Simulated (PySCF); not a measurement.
# C6H10N2 (SMILES C=C/C(CC)=N\N=C): what the fields show

The calculation's input:

```
{"job": {"kind": "uv", "xc": "CAM-B3LYP", "basis": "def2-SVPD", "nstates": 8, "ntriplets": 3}, "charge": 0, "multiplicity": 1}
C     -1.616523    -1.527431     0.060317
C     -0.393712    -1.212730    -0.357070
C      0.226401     0.100103    -0.250225
C      1.707457     0.188293    -0.501537
C      2.492694    -0.440549     0.650165
N     -0.369169     1.185578     0.052885
N     -1.522819     1.468451     0.498682
C     -2.527798     1.991107    -0.060719
H     -2.259672    -0.808486     0.538320
H     -2.005875    -2.525776    -0.044220
H      0.230853    -1.971927    -0.810390
H      1.986045     1.237449    -0.602860
H      1.950184    -0.328970    -1.433029
H      2.259240     0.069595     1.581566
H      2.238886    -1.492484     0.761887
H      3.561736    -0.359728     0.467795
H     -2.629851     2.119475    -1.135347
H     -3.336834     2.314348     0.572123
```

Launched as:

```sh
OMP_NUM_THREADS=1 python probes_run.py task.json out
```

Geometry: GFN2-xTB.

Method: PySCF, CAM-B3LYP/def2-SVPD, SCF density, gas phase.

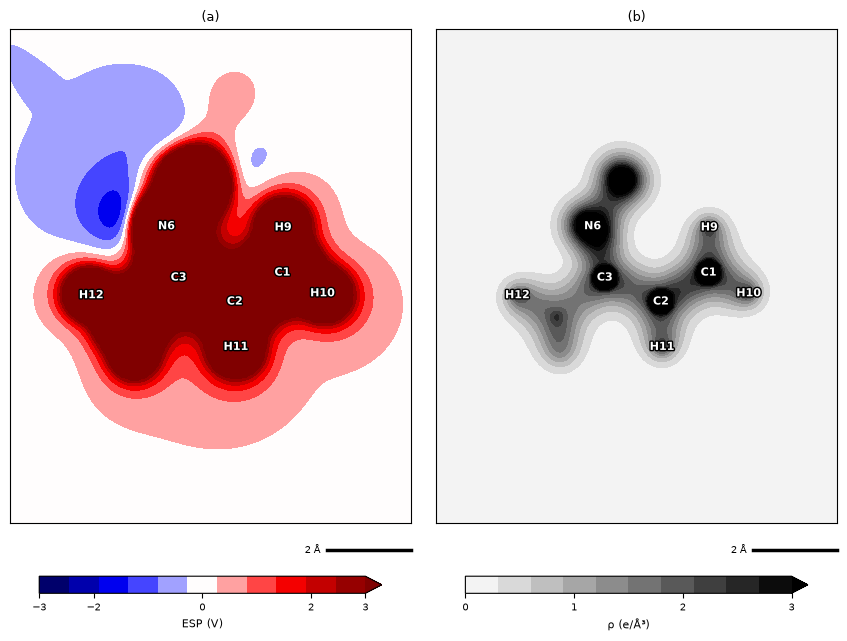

Figure 1. (a) electrostatic potential; (b) total electron density on the plane of atoms C2, C1 and H10.

Describe what can be read from this map.

- Atoms in the plane: C, N and H.
- C–N (1.27 Å): the density is about 2.7 e/Å³ at the midpoint.
- C–C (1.33 Å): the density is about 2.3 e/Å³ at the midpoint.
- C–H (1.08 Å): ρ is about 2 e/Å³ halfway.
- C–C (1.46 Å): ρ at the midpoint is about 1.9 e/Å³.
- In this plane, outside the dense part of the molecule, the potential is most negative (−1.6 V) near N6.

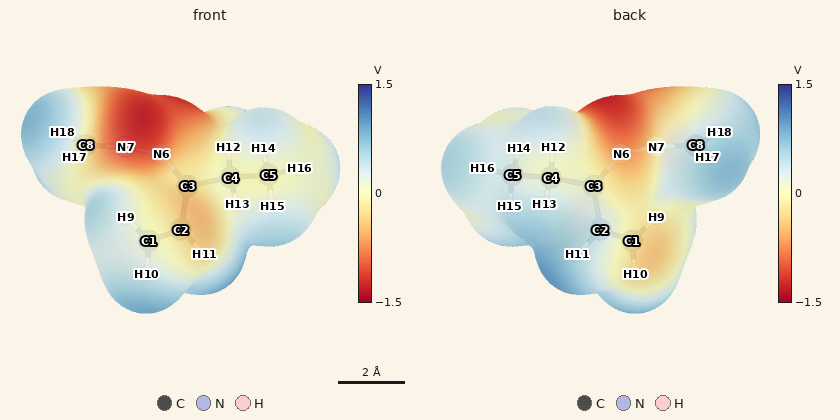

Figure 2. The molecular electrostatic potential painted on the density surface at 0.002 e/bohr³, seen from the front and from behind; red is negative and blue positive.

Describe the electrostatic potential map.

The most negative region (about −1.3 V) lies over N6 and N7, the most positive (about +0.9 V) over H11.

What dipole moment does the calculation give?

Its dipole moment is 1.55 D.

The TDDFT CAM-B3LYP/def2-SVPD run behind this (18 atoms in its input) took 71 s of wall time on one thread of Arm Neoverse V1, with a peak memory of 1 GiB. The host was shared with other jobs, which can slow a run.
